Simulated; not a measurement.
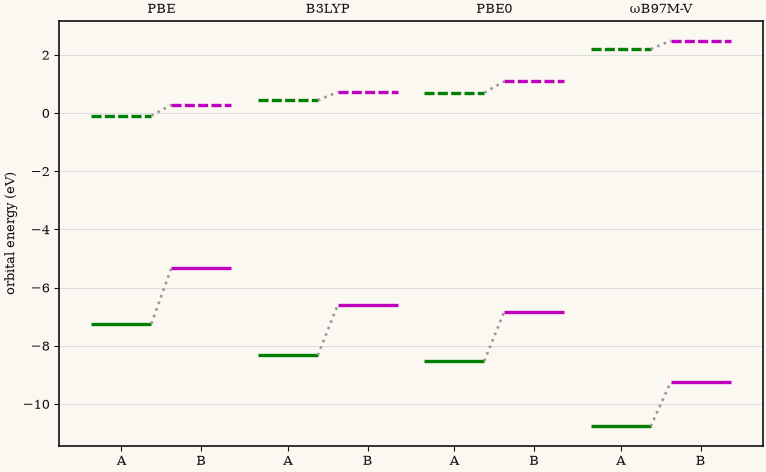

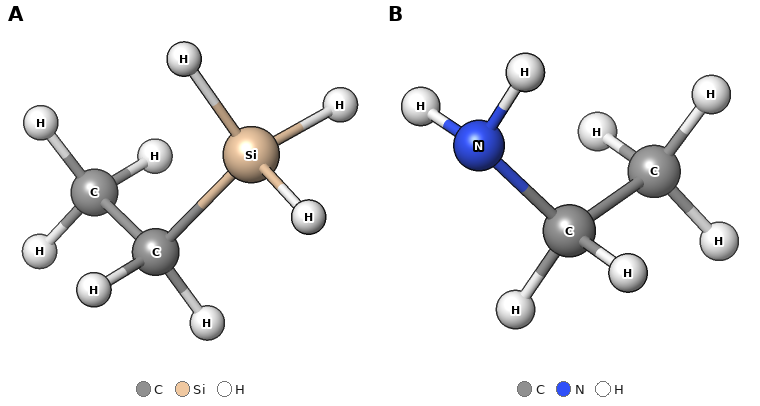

One change: A, C₂H₈Si (SMILES CC[SiH3]), becomes B, C₂H₇N (SMILES CCN). SiH₃ on C is replaced by NH₂. HOMO (solid) and LUMO (dashed) computed in def2-TZVPP at PBE0-D4/def2-TZVP geometries, both minima by their frequencies, gas phase. Empty levels above zero depend strongly on the basis.

Q: What does the change do to HOMO and LUMO?

A: PBE: the HOMO rises by 1.92 eV, the LUMO rises by 0.38 eV, and the separation goes from 7.15 to 5.61 eV. B3LYP: the HOMO rises by 1.74 eV, the LUMO rises by 0.29 eV, and the separation goes from 8.76 to 7.32 eV. PBE0: the HOMO rises by 1.70 eV, the LUMO rises by 0.39 eV, and the separation goes from 9.22 to 7.91 eV. ωB97M-V: the HOMO rises by 1.53 eV, the LUMO rises by 0.30 eV, and the separation goes from 12.96 to 11.73 eV.

Q: Do the functionals agree on the effect?

A: They agree on the direction for both levels; the HOMO shift lies between 1.53 and 1.92 eV and the LUMO shift between 0.29 and 0.39 eV, while the separations themselves differ by up to 6.1 eV between functionals.
